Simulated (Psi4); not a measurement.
**A workflow on C3H3 (cyclopropenyl radical)**

Wanted: a geometry optimisation (doublet C3H3, UMP2/6-31+G*), then the energy (singlet [C3H3]+, MP2/6-31+G*), then a structure relaxation (singlet [C3H3]+, MP2/6-31+G*), then a single-point energy (doublet C3H3, UMP2/6-31+G*) of C3H3 and its partners. 

The calculation is run with Psi4 1.11.

## 1. The molecule

The species is C3H3 (6 atoms), typed as a doublet with charge 0. SMILES: `[CH]1C=C1`. Geometry: relaxed at GFN2-xTB. The run starts from this shape.

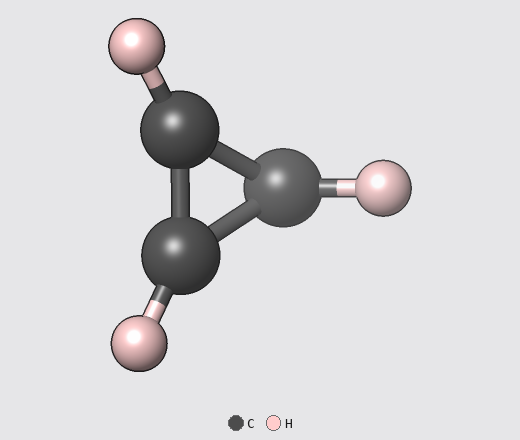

The structure, seen from a chosen angle (carbon dark grey, hydrogen pink).

## 2. A geometry optimisation at UMP2/6-31+G(d) (density fitting, density fitting for correlation, Cartesian functions) (run 1)

calc.in

```
memory 1600 MB

molecule geom {
  0 2
  C
  C 1 r2
  C 2 r3 1 a3
  H 1 r4 2 a4 3 d4
  H 2 r5 3 a5 1 d5
  H 3 r6 2 a6 5 d6

  r2 = 1.465847
  r3 = 1.32165
  a3 = 63.24447
  r4 = 1.078005
  a4 = 128.07417
  d4 = 113.26518
  r5 = 1.063368
  a5 = 148.51704
  d5 = 177.71151
  r6 = 1.063269
  a6 = 148.54904
  d6 = 0.00931
}

set {
  basis       6-31+G*
  reference   uhf
  freeze_core true
}

result, w = opt("mp2", return_wfn=True)
```

Run with:

```console
$ psi4 -i calc.in -o calc.out -n 1
```

calc.out:

```text
Psi4 1.11 release

gradient() will perform analytic gradient computation.
    For method 'MP2', SCF Algorithm Type (re)set to DISK_DF.

   => Loading Basis Set <=

    Name: 6-31+G*
    Role: ORBITAL
    Keyword: BASIS

         ---------------------------------------------------------
                                   SCF
                              UHF Reference
                        1 Threads,   1525 MiB Core
         ---------------------------------------------------------

  ==> Geometry <==

    Molecular point group: c1
    Full point group: C1

    Geometry (in Angstrom), charge = 0, multiplicity = 2:

[... 104 lines left out ...]
   @DF-UHF iter  12:  -115.19578572514382   -5.41910e-09   5.67148e-07 DIIS
[... 515 lines left out ...]
   @DF-UHF iter  14:  -115.19551943711095   -2.57786e-09   1.29687e-07 DIIS
[... 450 lines left out ...]
   @DF-UHF iter  17:  -115.19295002147837   -2.38458e-11   2.44601e-08 DIIS
[... 450 lines left out ...]
   @DF-UHF iter  19:  -115.19418268922851   -5.68434e-14   4.82898e-10 DIIS
[... 450 lines left out ...]
   @DF-UHF iter  22:  -115.19583194420700    1.42109e-14   6.86570e-11 DIIS
[... 454 lines left out ...]
    Final Occupation by Irrep:
[... 521 lines left out ...]
    One-Electron Energy =                -268.4727086033627756
[... 514 lines left out ...]
  DIE_IF_NOT_CONVERGED          => (empty)
[... 544 lines left out ...]
	Warning: cc_lambda option is changed to TRUE
[... 613 lines left out ...]
	  Convergence Criteria     1.00e-06 *    3.00e-04 *             o    1.20e-03 *             o
[... 3 lines left out ...]

Next Geometry in Ang
	Fragment 1 (Ang)

	    C   0.0192377894   0.3975302892  -0.7841064542
	    C   0.0198769192   0.3978174898   0.6790237021
	    C   0.0197559859  -0.7829284110   0.0803800188
	    H  -0.7569704536   0.7446338842  -1.4684929551
	    H   0.0357304750   0.9663937771   1.5969152552
	    H   0.0352382809  -1.8593952758   0.1641553438

    Final optimized geometry and variables:
    Molecular point group: c1
    Full point group: C1

    Geometry (in Angstrom), charge = 0, multiplicity = 2:

    C
    C             1          r2
    C             2          r3      1          a3
    H             1          r4      2          a4      3          d4
    H             2          r5      3          a5      1          d5
    H             3          r6      2          a6      5          d6

    a3        =   63.1120992756
    a4        =  128.8547531278
    a5        =  148.6491295101
    a6        =  148.6478986699
    d4        =  114.0975643241
    d5        = -178.2470307375
    d6        =    0.0613463761
    r2        =    1.4631207771
    r3        =    1.3235025197
    r4        =    1.0914753973
    r5        =    1.0798411189
    r6        =    1.0798276988

    Psi4 run time: 0:00:26.29

[set-up sections that repeat, and orbital energies of the middle runs, are left out above]
```

On the terminal:

```text
Optimizer: Optimization complete!
```

Run time: 28 s. Hardware: 1 thread of Intel Xeon Platinum 8375C at 2.90GHz (Ice Lake), shared host; peak memory 0.68 GiB.

Steps, from the record of the run:

```
step  energy from the first frame kept (eV)  largest force (eV/Å)
   0                                 0.0000                0.8723
   1                                 0.0020                3.2844
   2                                 0.0536                2.6754
   3                                 0.0180                2.0929
   4                                -0.0151                0.3331
   5                                -0.0158                0.2983
   6                                -0.0161                0.2642
   7                                -0.0160                0.4780
   8                                -0.0162                0.3235
   9                                -0.0163                0.0619
  10                                -0.0163                0.0209
```

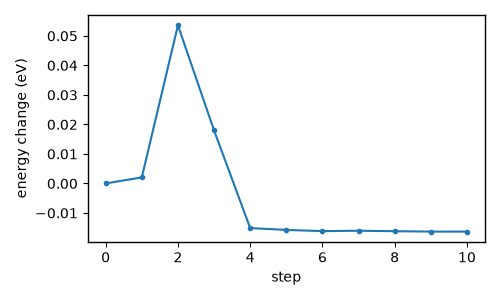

Energy along the run.

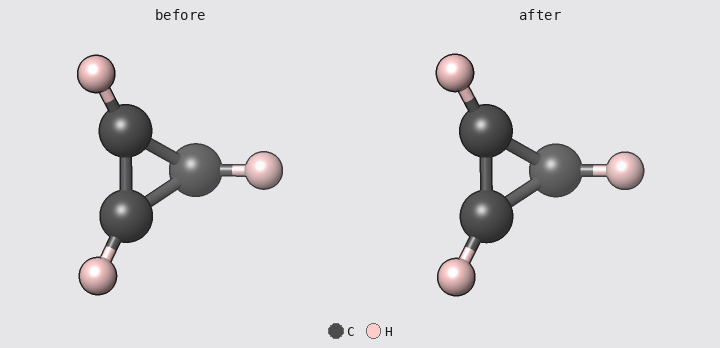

Before and after, at one scale.

After the run. Bond lengths: C1–C2 1.463 Å, C1–C3 1.463 Å, C2–C3 1.324 Å, C1–H4 1.091 Å, C2–H5 1.080 Å, C3–H6 1.080 Å. Angles: C1–C2–C3 63.1°, C2–C1–C3 53.8°, C1–C3–C2 63.1°, C1–C2–H5 148.2°, C3–C2–H5 148.6°, C2–C1–H4 128.9°, C3–C1–H4 128.8°, C1–C3–H6 148.2°, C2–C3–H6 148.6°.

## 3. The singlet cation: a single-point energy at MP2/6-31+G(d) (density fitting, density fitting for correlation, Cartesian functions) (run 2)

c3h3.py

```python
import psi4

psi4.set_memory(1600000000)
psi4.set_num_threads(1)
psi4.set_output_file('c3h3.out', False)

geom = psi4.geometry("""
1 1
C     -0.674404    -0.522600    -0.395238
C      0.579220     0.229349    -0.456244
C      0.156839    -0.133705     0.744358
H     -1.683320    -0.193619    -0.650537
H      1.330883     0.713070    -1.062110
H      0.319619    -0.155382     1.811626
""")

psi4.set_options({
    'basis': '6-31+G*',
    'freeze_core': True,
})

energy_value, wavefunction = psi4.energy("mp2", molecule=geom, return_wfn=True)
print(f'total energy {energy_value:.8f} hartree = {energy_value * 27.211386:.5f} eV')
```

Run with:

```console
$ python c3h3.py
```

c3h3.out:

```text
Psi4 1.11 release

    SCF Algorithm Type (re)set to DF.

   => Loading Basis Set <=

    Name: 6-31+G*
    Role: ORBITAL
    Keyword: BASIS

         ---------------------------------------------------------
                                   SCF
                              RHF Reference
                        1 Threads,   1525 MiB Core
         ---------------------------------------------------------

  ==> Geometry <==

    Molecular point group: c1
    Full point group: C1

    Geometry (in Angstrom), charge = 1, multiplicity = 1:

[... 96 lines left out ...]
   @DF-RHF iter   1:  -114.91704540464698   -4.16800e-01   3.38520e-03 DIIS/ADIIS
[... 2 lines left out ...]
   @DF-RHF iter   4:  -114.95048565087208   -7.10878e-04   8.09505e-05 DIIS
[... 2 lines left out ...]
   @DF-RHF iter   7:  -114.95052578028685   -1.26884e-06   3.11723e-06 DIIS
[... 2 lines left out ...]
   @DF-RHF iter  10:  -114.95052588838533   -1.67830e-10   6.40714e-08 DIIS
[... 2 lines left out ...]
  Energy and wave function converged.
[... 31 lines left out ...]
    Nuclear Repulsion Energy =             57.8104595337160916
[... 2 lines left out ...]
    Total Energy =                       -114.9505258884340719
[... 16 lines left out ...]
 Dipole Z            :         -0.1346178            0.1782453            0.0436275
[... 40 lines left out ...]
	-----------------------------------------------------------
	 ==================> DF-MP2 Energies <====================
	-----------------------------------------------------------
	 Reference Energy          =    -114.9505258884340719 [Eh]
	 Singles Energy            =      -0.0000000000000000 [Eh]
	 Same-Spin Energy          =      -0.0874547728053223 [Eh]
	 Opposite-Spin Energy      =      -0.2679542750797372 [Eh]
	 Correlation Energy        =      -0.3554090478850595 [Eh]
	 Total Energy              =    -115.3059349363191330 [Eh]
	-----------------------------------------------------------
	 ================> DF-SCS-MP2 Energies <==================
	-----------------------------------------------------------
	 SCS Same-Spin Scale       =       0.3333333333333333 [-]
	 SCS Opposite-Spin Scale   =       1.2000000000000000 [-]
	 SCS Same-Spin Energy      =      -0.0291515909351074 [Eh]
	 SCS Opposite-Spin Energy  =      -0.3215451300956846 [Eh]
	 SCS Correlation Energy    =      -0.3506967210307920 [Eh]
	 SCS Total Energy          =    -115.3012226094648582 [Eh]
	-----------------------------------------------------------

	total time  =          0 seconds =       0.00 minutes
```

On the terminal:

```text
total energy -115.30593494 hartree = -3137.63430 eV
```

Run time: 1.8 s. Hardware: 1 thread of Intel Xeon Platinum 8375C at 2.90GHz (Ice Lake), shared host; peak memory 0.2 GiB.

## 4. The singlet cation: a structure relaxation at MP2/6-31+G(d) (density fitting, density fitting for correlation, Cartesian functions) (run 3)

input.dat

```
memory 1600 mb

molecule m {
  1 1
  C
  C 1 r2
  C 2 r3 1 a3
  H 1 r4 2 a4 3 d4
  H 2 r5 3 a5 1 d5
  H 3 r6 2 a6 5 d6

  r2 = 1.463121
  r3 = 1.323503
  a3 = 63.11213
  r4 = 1.091475
  a4 = 128.85474
  d4 = 114.09754
  r5 = 1.079841
  a5 = 148.6491
  d5 = -178.24703
  r6 = 1.079828
  a6 = 148.64793
  d6 = 0.06141
  units angstrom
  symmetry c1
}

set basis 6-31+G*
set reference rhf
set freeze_core true

energy_value, wavefunction = optimize("mp2", return_wfn=True)
```

Run with:

```console
$ psi4 -n 1 input.dat output.dat
```

output.dat:

```text
Psi4 1.11 release

gradient() will perform analytic gradient computation.
    SCF Algorithm Type (re)set to DF.

   => Loading Basis Set <=

    Name: 6-31+G*
    Role: ORBITAL
    Keyword: BASIS

         ---------------------------------------------------------
                                   SCF
                              RHF Reference
                        1 Threads,   1525 MiB Core
         ---------------------------------------------------------

  ==> Geometry <==

    Molecular point group: c1
    Full point group: C1

    Geometry (in Angstrom), charge = 1, multiplicity = 1:

[... 99 lines left out ...]
   @DF-RHF iter   4:  -114.95048556418351   -7.10880e-04   8.09505e-05 DIIS
[... 394 lines left out ...]
   @DF-RHF iter   4:  -114.98163711135422   -7.42979e-05   4.90749e-05 DIIS
[... 274 lines left out ...]
   @DF-RHF iter   5:  -114.99597018168215   -4.80537e-06   8.91058e-06 DIIS
[... 273 lines left out ...]
   @DF-RHF iter   7:  -115.00104341093213   -4.63181e-09   1.83719e-07 DIIS
[... 273 lines left out ...]
   @DF-RHF iter  11:  -115.00393021100683    2.27374e-13   6.43132e-10 DIIS
[... 281 lines left out ...]
  @DF-RHF Final Energy:  -115.00545563217140
[... 290 lines left out ...]
 Dipole X            :          0.0192409           -0.0311628           -0.0119219
[... 325 lines left out ...]
	 Reference Energy          =    -115.0058410704957907 [Eh]
[... 277 lines left out ...]
	 SCS Same-Spin Energy      =      -0.0283590357699753 [Eh]
[... 345 lines left out ...]
	  Convergence Criteria     1.00e-06 *    3.00e-04 *             o    1.20e-03 *             o
[... 3 lines left out ...]

Next Geometry in Ang
	Fragment 1 (Ang)

	    C  -0.0002177157   0.3956351036  -0.6847340949
	    C  -0.0003367652   0.3954824930   0.6849819942
	    C  -0.0003075571  -0.7906503096  -0.0000372354
	    H  -0.0001790484   0.9370247442  -1.6235574659
	    H  -0.0004028365   0.9372396351   1.6235935385
	    H  -0.0003695555  -1.8743922690  -0.0002315642

    Final optimized geometry and variables:
    Molecular point group: c1
    Full point group: C1

    Geometry (in Angstrom), charge = 1, multiplicity = 1:

    C
    C             1          r2
    C             2          r3      1          a3
    H             1          r4      2          a4      3          d4
    H             2          r5      3          a5      1          d5
    H             3          r6      2          a6      5          d6

    a3        =   60.0012616474
    a4        =  149.9830104283
    a5        =  150.0062553756
    a6        =  150.0050900750
    d4        =  179.9420997541
    d5        =  179.9130750294
    d6        =   -0.0048366086
    r2        =    1.3697131178
    r3        =    1.3696752993
    r4        =    1.0837371325
    r5        =    1.0837391777
    r6        =    1.0837382438

    Psi4 run time: 0:00:09.48

[set-up sections that repeat, and orbital energies of the middle runs, are left out above]
```

On the terminal:

```text
Optimizer: Optimization complete!
```

It took 11 s on 1 thread of Intel Xeon Platinum 8375C at 2.90GHz (Ice Lake), shared host; peak memory 0.24 GiB.

Step by step:

```
step  energy from the first frame kept (eV)  largest force (eV/Å)
   0                                 0.0000                7.2189
   1                                -0.6859                3.7553
   2                                -0.9709                2.1330
   3                                -1.1004                1.5143
   4                                -1.1684                0.9597
   5                                -1.2023                0.4736
   6                                -1.2131                0.1622
   7                                -1.2145                0.0314
   8                                -1.2146                0.0120
   9                                -1.2146                0.0027
```

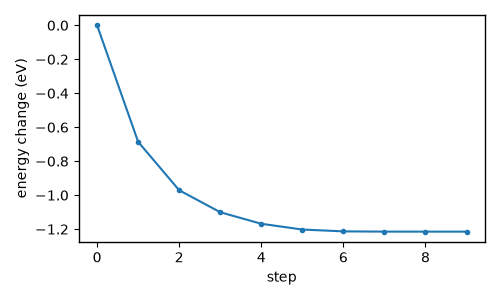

Energy along the run.

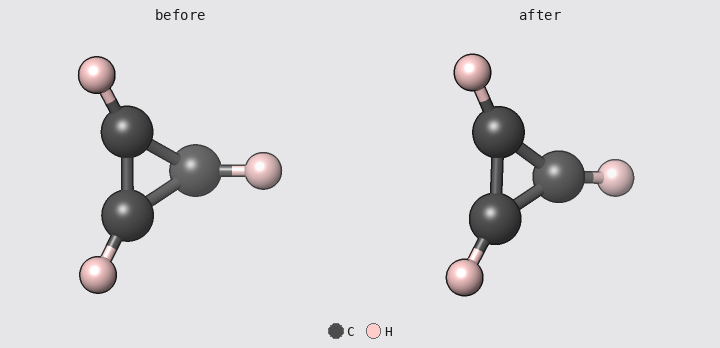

Before and after, at one scale.

After the run. Bond lengths: C1–C2 1.370 Å, C1–C3 1.370 Å, C2–C3 1.370 Å, C1–H4 1.084 Å, C2–H5 1.084 Å, C3–H6 1.084 Å. Angles: C1–C2–C3 60.0°, C2–C1–C3 60.0°, C1–C3–C2 60.0°, C1–C2–H5 150.0°, C3–C2–H5 150.0°, C2–C1–H4 150.0°, C3–C1–H4 150.0°, C1–C3–H6 150.0°, C2–C3–H6 150.0°.

## 5. A single-point energy at UMP2/6-31+G(d) (density fitting, density fitting for correlation, Cartesian functions) (run 4)

run.py

```python
import psi4

psi4.set_memory('1600 MB')
psi4.set_num_threads(1)
psi4.set_output_file('psi4.out', False)

mol = psi4.geometry("""
0 2
C     -1.13188926    -0.86048112    -0.74761156
C      1.08587632     0.46977836    -0.85553571
C      0.14885373    -0.30058362     1.43092141
H     -2.73031221    -1.72283307    -1.69395239
H      2.52611785     1.43065496    -1.94943013
H      0.30493944    -0.39558204     3.47072202
units au
""")

psi4.set_options({
    'basis': '6-31+G*',
    'reference': 'uhf',
    'freeze_core': True,
})

result = psi4.energy('mp2')
print(f'total energy {result:.8f} hartree = {result * 27.211386:.5f} eV')
for k, v in sorted(psi4.core.scalar_variables().items()):
    print(f'{k:45s} {v:18.10f}')
```

Run with:

```console
$ python run.py
```

psi4.out:

```text
Psi4 1.11 release

    SCF Algorithm Type (re)set to DF.

   => Loading Basis Set <=

    Name: 6-31+G*
    Role: ORBITAL
    Keyword: BASIS

         ---------------------------------------------------------
                                   SCF
                              UHF Reference
                        1 Threads,   1525 MiB Core
         ---------------------------------------------------------

  ==> Geometry <==

    Molecular point group: c1
    Full point group: C1

    Geometry (in Bohr), charge = 0, multiplicity = 2:

[... 93 lines left out ...]
                           Total Energy        Delta E     RMS |[F,P]|
[... 5 lines left out ...]
   @DF-UHF iter   4:  -115.16605424227291   -1.50569e-03   2.61483e-04 DIIS/ADIIS
[... 4 lines left out ...]
   @DF-UHF iter   9:  -115.16609406162583    1.85915e-03   1.23395e-04 DIIS/ADIIS
[... 4 lines left out ...]
   @DF-UHF iter  14:  -115.16522747360089   -2.17438e-07   1.57618e-06 DIIS
[... 4 lines left out ...]
   @DF-UHF iter  19:  -115.16522747080688    1.82467e-11   7.33591e-09 DIIS
[... 7 lines left out ...]
   @S   Expected:                5.000000000E-01
[... 48 lines left out ...]
    One-Electron Energy =                -270.7628014425699803
[... 27 lines left out ...]
 Dipole Z            :          0.1217105           -0.0001989            0.1215116
[... 31 lines left out ...]
	-----------------------------------------------------------
	 ==================> DF-MP2 Energies <====================
	-----------------------------------------------------------
	 Reference Energy          =    -115.1652274708068830 [Eh]
	 Singles Energy            =      -0.0000000000000000 [Eh]
	 Same-Spin Energy          =      -0.0933188923565851 [Eh]
	 Opposite-Spin Energy      =      -0.2708941887059177 [Eh]
	 Correlation Energy        =      -0.3642130810625027 [Eh]
	 Total Energy              =    -115.5294405518693850 [Eh]
	-----------------------------------------------------------
	 ================> DF-SCS-MP2 Energies <==================
	-----------------------------------------------------------
	 SCS Same-Spin Scale       =       0.3333333333333333 [-]
	 SCS Opposite-Spin Scale   =       1.2000000000000000 [-]
	 SCS Same-Spin Energy      =      -0.0311062974521950 [Eh]
	 SCS Opposite-Spin Energy  =      -0.3250730264471012 [Eh]
	 SCS Correlation Energy    =      -0.3561793238992962 [Eh]
	 SCS Total Energy          =    -115.5214067947061807 [Eh]
	-----------------------------------------------------------

	total time  =          0 seconds =       0.00 minutes
```

Standard output:

```text
total energy -115.52944055 hartree = -3143.71620 eV
CURRENT CORRELATION ENERGY                         -0.3642130811
CURRENT ENERGY                                   -115.5294405519
CURRENT REFERENCE ENERGY                         -115.1652274708
CUSTOM SCS-MP2 CORRELATION ENERGY                  -0.3561793239
CUSTOM SCS-MP2 TOTAL ENERGY                      -115.5214067947
DD SOLVATION ENERGY                                 0.0000000000
HF KINETIC ENERGY                                 115.0815647902
HF POTENTIAL ENERGY                              -230.2467922610
HF TOTAL ENERGY                                  -115.1652274708
HF VIRIAL RATIO                                     2.0007269859
MP2 CORRELATION ENERGY                             -0.3642130811
MP2 DOUBLES ENERGY                                 -0.3642130811
MP2 OPPOSITE-SPIN CORRELATION ENERGY               -0.2708941887
MP2 SAME-SPIN CORRELATION ENERGY                   -0.0933188924
MP2 SINGLES ENERGY                                 -0.0000000000
MP2 TOTAL ENERGY                                 -115.5294405519
NUCLEAR REPULSION ENERGY                           59.0381164921
ONE-ELECTRON ENERGY                              -270.7628014426
PCM POLARIZATION ENERGY                             0.0000000000
PE ENERGY                                           0.0000000000
SCF ITERATION ENERGY                             -115.1652274708
SCF ITERATIONS                                     19.0000000000
SCF TOTAL ENERGY                                 -115.1652274708
SCS-MP2 CORRELATION ENERGY                         -0.3561793239
SCS-MP2 TOTAL ENERGY                             -115.5214067947
TWO-ELECTRON ENERGY                                96.5594574796
```

It took 1.9 s on 1 thread of Intel Xeon Platinum 8375C at 2.90GHz (Ice Lake), shared host; peak memory 0.2 GiB.

## 6. Outcome

| quantity | value |
| --- | --- |
| run 1, UMP2/6-31+G*: total energy at the end | -115.55731 Eh |
| run 1, UMP2/6-31+G*: HOMO energy (Hartree–Fock orbitals) (highest over α and β) | -7.74 eV |
| run 1, UMP2/6-31+G*: LUMO energy (Hartree–Fock orbitals) (lowest over α and β) | 2.14 eV |
| run 1, UMP2/6-31+G*: correlation energy (3 core orbitals frozen) | -361.7 mEh |
| run 1, UMP2/6-31+G*: ⟨S²⟩ | 0.760 |
| singlet cation, run 2: total energy | -115.30593 Eh |
| singlet cation, run 2: HOMO energy (Hartree–Fock orbitals) | -19.81 eV |
| singlet cation, run 2: LUMO energy (Hartree–Fock orbitals) | -5.40 eV |
| singlet cation, run 2: HOMO–LUMO gap (Hartree–Fock orbitals) | 14.41 eV |
| singlet cation, run 2: correlation energy (3 core orbitals frozen) | -355.4 mEh |
| singlet cation, run 3: total energy at the end | -115.35057 Eh |
| singlet cation, run 3: correlation energy (3 core orbitals frozen) | -344.7 mEh |
| run 4, UMP2/6-31+G*: total energy | -115.52944 Eh |
| run 4, UMP2/6-31+G*: HOMO energy (Hartree–Fock orbitals) (highest over α and β) | -5.32 eV |
| run 4, UMP2/6-31+G*: LUMO energy (Hartree–Fock orbitals) (lowest over α and β) | 2.11 eV |
| run 4, UMP2/6-31+G*: correlation energy (3 core orbitals frozen) | -364.2 mEh |
| run 4, UMP2/6-31+G*: ⟨S²⟩ | 0.763 |
| adiabatic ionisation energy (to the singlet cation, no zero-point term) | 5.626 eV |

The adiabatic ionisation energy (to the singlet cation, no zero-point term) is 5.63 eV (130 kcal/mol). The optimisation (run 1, UMP2/6-31+G*) took 11 steps and changed the energy by -0.016 eV. The optimisation (singlet cation, run 3) took 10 steps and changed the energy by -1.215 eV.
